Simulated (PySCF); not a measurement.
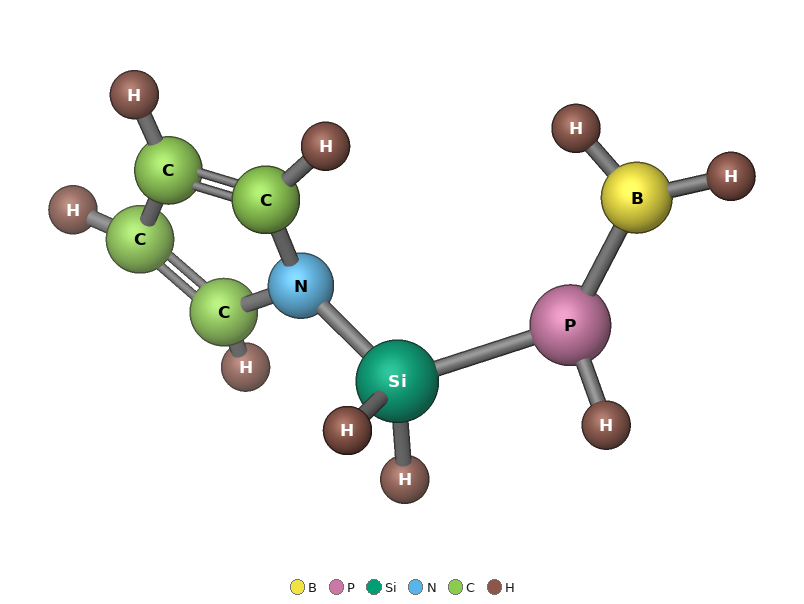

Geometry: a frame of a GFN2-xTB molecular-dynamics simulation, not a minimum. Method: PBE0/pcSseg-1, gas phase (PySCF 2.14.0).

Predict the main results.

The species is C4H9BNPSi (`BP[SiH2]n1cccc1`).
- dipole moment: 0.88 D
- HOMO energy (Kohn–Sham orbital): −6.55 eV
- LUMO energy (Kohn–Sham orbital): −1.89 eV
- HOMO–LUMO gap: 4.66 eV

The PBE0/pcSseg-1 NMR shielding run behind this (17 atoms in its input) needed 89 s of wall time on one thread (processor not recorded).
